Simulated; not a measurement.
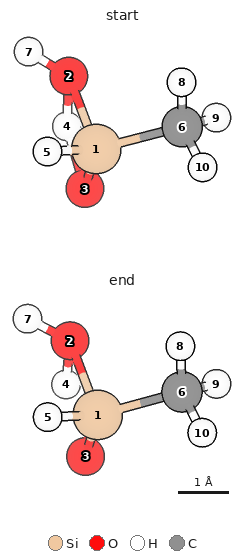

The structure of CH₆O₂Si before (top) and after (bottom) a saddle-point search, at one scale.

The picture is a ball-and-stick view, seen at a tilt.

Computed with RKS PBE0-D4/def2-SVP.

Input
```yaml
crystal:
  periodic: [false, false, false]
  atoms:
    - {symbol: Si, position_ang: [-0.406800, -0.015600, -0.528400]}
    - {symbol: O, position_ang: [1.347700, 0.603400, -0.764500]}
    - {symbol: O, position_ang: [0.046700, -1.108700, -1.552000]}
    - {symbol: H, position_ang: [1.167200, -0.357800, -1.471300]}
    - {symbol: H, position_ang: [-1.240700, 1.106900, -0.946300]}
    - {symbol: C, position_ang: [-0.586400, -0.361500, 1.318800]}
    - {symbol: H, position_ang: [1.553600, 1.452500, -1.157000]}
    - {symbol: H, position_ang: [-0.451400, 0.534500, 1.917000]}
    - {symbol: H, position_ang: [0.143500, -1.095600, 1.646700]}
    - {symbol: H, position_ang: [-1.573400, -0.758100, 1.537000]}
basis:
  gaussian: {orbitals: def2-SVP}
hamiltonian: {xc: pbe0, dispersion: d4}
saddle:
  max_steps: 4
  mode_guess:
    - [-0.2528, -0.2190, -0.0627]
    - [0.1020, -0.1015, -0.1525]
    - [-0.4445, -0.1986, 0.0284]
    - [0.5366, 0.5297, 0.1559]
    - [-0.0109, -0.0137, -0.0078]
    - [0.0014, 0.0167, 0.0190]
    - [0.0672, -0.0161, -0.0258]
    - [0.0175, -0.0025, 0.0315]
    - [-0.0159, -0.0197, -0.0082]
    - [-0.0007, 0.0245, 0.0221]
```

Command:
```bash
dft run in.yaml --threads 4 --pin off --events-out ev --progress --plain --max-ram 9574MiB
```

### What changed between the two?

The relaxation stopped without meeting its thresholds, so the last structure isn't shown to be converged. The input was poor on purpose: too few steps. After 3 geometry steps the energy has risen by 0.49 kcal/mol. Largest force component: 1.8 eV/Å at the start, 0.23 eV/Å at the end. The largest move after the best rigid fit is that of H4, 0.14 Å. Largest moves by element: H 0.14 Å, O 0.06 Å, Si 0.03 Å, C 0.01 Å. Near-neighbour distances that change, for instance: O3–H4 1.351 → 1.534 Å, O2–H4 1.207 → 1.080 Å, Si1–H5 1.459 → 1.499 Å, Si1–C6 1.888 → 1.859 Å. Among the angles between lasting bonds that change: H4–O2–H7 119.9° → 112.4°, Si1–O2–H4 70.8° → 73.2°.

Run time: the run behind this (10 atoms in its input) lasted 11 s of wall time on 4 threads of Intel Xeon at 2.7 GHz. The host was shared with other jobs. The program was a development build.
